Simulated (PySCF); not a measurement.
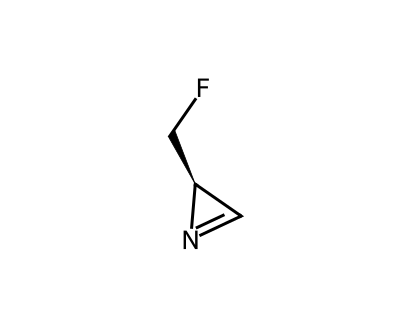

Structural formula above. Computed geometry: PBE0-D3(BJ)/def2-SVP optimisation. No frequency run is at hand to confirm it as a minimum.

Describe the 3D structure.

It has 9 atoms: 3 carbon, 4 hydrogen, 1 fluorine and 1 nitrogen (C₃H₄FN). Its SMILES string is `FC[C@H]1C=N1`. Independent rings (smallest set): 1 of 3 members. Among its groups: imine, C–F bond. The point group is C1. Coordination, clear cases only: 1 C tetrahedral.

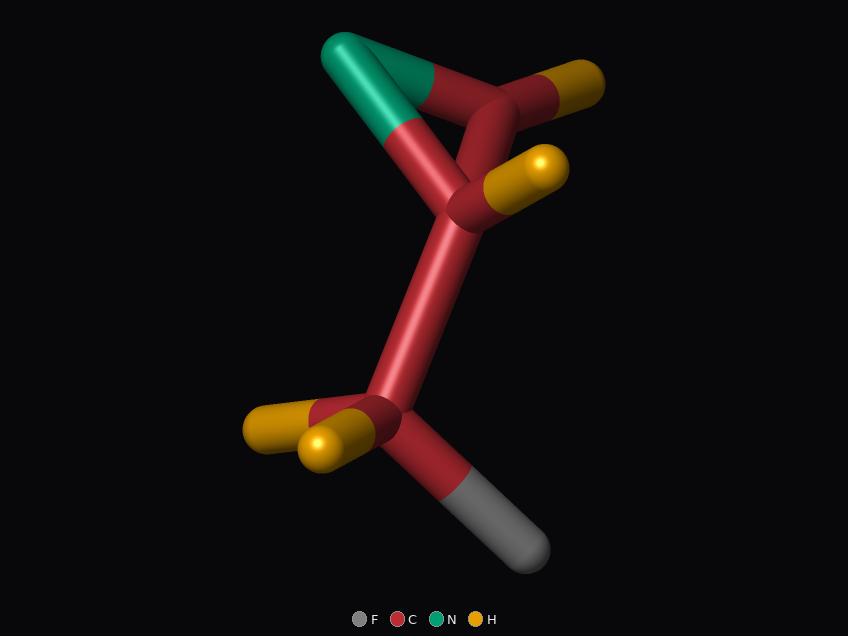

Time and hardware: the PBE0-D3(BJ)/def2-SVP geometry optimisation behind this (9 atoms in its input) needed 14 s of wall time on one thread (processor not recorded).
